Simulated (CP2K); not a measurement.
# C2H5Si (SMILES C=C[SiH2]) at PM6

What is the energy change on altering one bond length of C2H5Si at PM6? 

Program for the calculation: CP2K 2026.2.

3 further runs of the same task are left out: 1 that didn't finish, 2 set aside as unsound or not needed. Runs told in other sessions of the task aren't counted.

## (1) The molecule

C2H5Si has 8 atoms, charge 0, and is taken as a doublet. SMILES: `C=C[SiH2]`. The shape is that of a PBE0-D4/def2-TZVP optimisation.

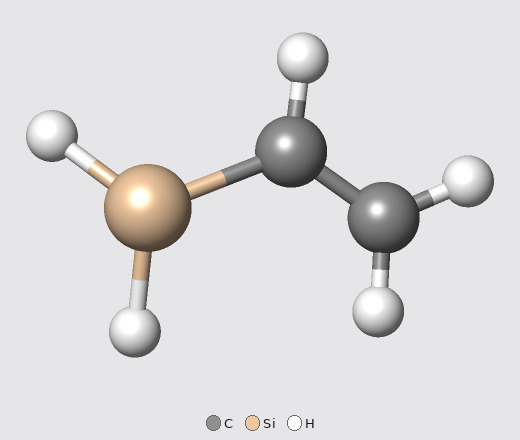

Viewed from a chosen angle; carbon grey, silicon light orange, hydrogen white.

## (2) The energy at PM6

Contents of job.inp:

```
&GLOBAL
   PROJECT job
   RUN_TYPE ENERGY
   PRINT_LEVEL MEDIUM
&END GLOBAL

&FORCE_EVAL
   METHOD QUICKSTEP
   &DFT
      MULTIPLICITY 2
      LSD T
      &QS
         METHOD PM6
         EPS_DEFAULT 1.0E-10
         &SE
            &COULOMB
               CUTOFF [angstrom] 50
               RC_RANGE [angstrom] 0
            &END COULOMB
            &EXCHANGE
               CUTOFF [angstrom] 50
               RC_RANGE [angstrom] 0
            &END EXCHANGE
         &END SE
      &END QS
      &POISSON
         PERIODIC NONE
         POISSON_SOLVER ANALYTIC
      &END POISSON
      &SCF
         SCF_GUESS ATOMIC
         EPS_SCF 1.0E-07
         MAX_SCF 100
         ADDED_MOS 4
         &DIAGONALIZATION
            ALGORITHM STANDARD
         &END DIAGONALIZATION
         &MIXING
            METHOD DIRECT_P_MIXING
            ALPHA 0.4
         &END MIXING
      &END SCF
      &PRINT
         &MOMENTS
            PERIODIC F
            REFERENCE COM
            MAX_MOMENT 1
         &END MOMENTS
         &MO ON
            ENERGIES T
            OCCUPATION_NUMBERS T
            NDIGITS 6
            &EACH
               QS_SCF 0
            &END EACH
            ADD_LAST NUMERIC
         &END MO
         &HIRSHFELD OFF
         &END HIRSHFELD
      &END PRINT
   &END DFT
   &SUBSYS
      &CELL
         ABC 14.7 15.6 15.4
         PERIODIC NONE
      &END CELL
      &COORD
         C     -0.408600     0.930200    -0.877900
         C     -0.357700     0.348900     0.326600
         Si     0.886400    -0.913500     0.807600
         H      0.266200     0.644900    -1.679900
         H     -1.129000     1.708400    -1.111700
         H     -1.056700     0.689200     1.089200
         H      1.531500    -1.544100    -0.375100
         H      0.360000    -1.921200     1.765400
      &END COORD
      &TOPOLOGY
         &CENTER_COORDINATES
         &END CENTER_COORDINATES
      &END TOPOLOGY
   &END SUBSYS
&END FORCE_EVAL
```

Command:

```console
$ OMP_NUM_THREADS=1 cp2k.psmp job.inp > job.out
```

Output:

```text
CP2K| version string:                                       CP2K version 2026.2
[...]
 GLOBAL| Method name                                                        CP2K
[...]
 GLOBAL| Run type                                                         ENERGY
[...]
                             - Atoms:                                          8
[...]
                             - Spherical basis functions:                     22
[...]
 Number of electrons:                                                          9
[...]
     1 P_Mix/Diag. 0.40E+00    0.0     0.36376134        -9.4942209278 -9.49E+00
[...]
    28 DIIS/Diag.  0.72E-07    0.0     0.00000009       -14.0927027736 -2.10E-13
  *** SCF run converged in    28 steps ***
  Core-core repulsion energy [eV]:                            721.84112245548795
  Core Hamiltonian energy [eV]:                              -591.83562284303071
  Two-electron integral energy [eV]:                        -1026.97488872503800
  Electronic energy [eV]:                                   -1105.32306720554971
  Total energy [eV]:                                         -383.48194475006176
  Atomic reference energy [eV]:                               385.88421665914797
  Heat of formation [kcal/mol]:                                55.39771065386007
[...]
 SE_DIPOLE| Moment [Debye]          0.57239394      -0.28115516       0.63725438
 SE_DIPOLE| Derivative [a.u.]       0.00000000       0.00000000       0.00000000
 ENERGY| Total FORCE_EVAL ( QS ) energy [hartree]            -14.092702773646913
[...]
```

Wall time 0.8 s (1 thread of Intel Xeon 6975P-C (Granite Rapids), shared host); peak memory 0.19 GiB.

## (3) The distorted shape

Contents of molecule.inp:

```
&GLOBAL
    PROJECT molecule
    RUN_TYPE ENERGY
    PRINT_LEVEL MEDIUM
&END GLOBAL

&FORCE_EVAL
    METHOD QS
    &DFT
        CHARGE 0
        MULTIPLICITY 2
        UKS T
        # Quickstep
        &QS
            METHOD PM6
            EPS_DEFAULT 1.0E-10
            &SE
                &COULOMB
                    CUTOFF [angstrom] 50
                    RC_RANGE [angstrom] 0
                &END COULOMB
                &EXCHANGE
                    CUTOFF [angstrom] 50
                    RC_RANGE [angstrom] 0
                &END EXCHANGE
            &END SE
        &END QS
        # no periodic images
        &POISSON
            PERIODIC NONE
            POISSON_SOLVER ANALYTIC
        &END POISSON
        # self-consistent field
        &SCF
            SCF_GUESS ATOMIC
            EPS_SCF 1.0E-07
            MAX_SCF 100
            ADDED_MOS 4
            &DIAGONALIZATION
                ALGORITHM STANDARD
            &END DIAGONALIZATION
            &MIXING
                METHOD DIRECT_P_MIXING
                ALPHA 0.4
            &END MIXING
        &END SCF
        &PRINT
            &MOMENTS
                PERIODIC F
                REFERENCE COM
                MAX_MOMENT 1
            &END MOMENTS
            &MO ON
                ENERGIES T
                OCCUPATION_NUMBERS T
                NDIGITS 6
                &EACH
                    QS_SCF 0
                &END EACH
                ADD_LAST NUMERIC
            &END MO
            &HIRSHFELD OFF
            &END HIRSHFELD
        &END PRINT
    &END DFT
    # structure
    &SUBSYS
        # box in angstrom
        &CELL
            ABC [angstrom] 15 16 15.6
            PERIODIC NONE
        &END CELL
        &COORD
            C     -0.781848     1.308938    -1.022207
            C     -0.730948     0.727638     0.182293
            Si     0.886400    -0.913500     0.807600
            H     -0.107048     1.023638    -1.824207
            H     -1.502248     2.087138    -1.256007
            H     -1.429948     1.067938     0.944893
            H      1.531500    -1.544100    -0.375100
            H      0.360000    -1.921200     1.765400
        &END COORD
        &TOPOLOGY
            &CENTER_COORDINATES
            &END CENTER_COORDINATES
        &END TOPOLOGY
    &END SUBSYS
&END FORCE_EVAL
```

Command:

```console
$ OMP_NUM_THREADS=1 cp2k.psmp -i molecule.inp -o molecule.out
```

Output:

```text
CP2K| version string:                                       CP2K version 2026.2
[...]
 GLOBAL| Method name                                                        CP2K
[...]
 GLOBAL| Run type                                                         ENERGY
[...]
                             - Atoms:                                          8
[...]
                             - Spherical basis functions:                     22
[...]
 Number of electrons:                                                          9
[...]
     1 P_Mix/Diag. 0.40E+00    0.0     0.37713097        -9.6121100116 -9.61E+00
[...]
    44 DIIS/Diag.  0.59E-07    0.0     0.00000010       -14.0342370973 -1.24E-13
  *** SCF run converged in    44 steps ***
  Core-core repulsion energy [eV]:                            682.81299875468369
  Core Hamiltonian energy [eV]:                              -586.81777488239879
  Two-electron integral energy [eV]:                         -955.77247332194383
  Electronic energy [eV]:                                   -1064.70401154337083
  Total energy [eV]:                                         -381.89101278868691
  Atomic reference energy [eV]:                               385.88421665914797
  Heat of formation [kcal/mol]:                                92.08547615320632
[...]
 SE_DIPOLE| Moment [Debye]         -0.13556689       0.70373460      -0.07881560
 SE_DIPOLE| Derivative [a.u.]       0.00000000       0.00000000       0.00000000
 ENERGY| Total FORCE_EVAL ( QS ) energy [hartree]            -14.034237097304931
[...]
```

Wall time 0.82 s (1 thread of Intel Xeon 6975P-C (Granite Rapids), shared host); peak memory 0.19 GiB.

## (4) Outcome

Level: PM6.

| quantity | value |
| --- | --- |
| first shape: total energy | -14.09270 Eh |
| first shape: dipole moment | 0.90 D |
| first shape: HOMO energy (highest over α and β) | -7.01 eV |
| first shape: LUMO energy (lowest over α and β) | -1.21 eV |
| first shape: heat of formation | 55.4 kcal/mol |
| distorted shape: total energy | -14.03424 Eh |
| distorted shape: dipole moment | 0.72 D |
| distorted shape: HOMO energy (highest over α and β) | -7.46 eV |
| distorted shape: LUMO energy (lowest over α and β) | -1.71 eV |
| distorted shape: heat of formation | 92.1 kcal/mol |
| energy change with the C2–Si3 bond stretched from 1.837 to 2.388 Å | 1.591 eV |

What this shows: With the C2–Si3 bond stretched from 1.837 to 2.388 Å the energy rises by 1.59 eV (37 kcal/mol). The first shape isn't relaxed at this level, so the change isn't measured from a minimum.
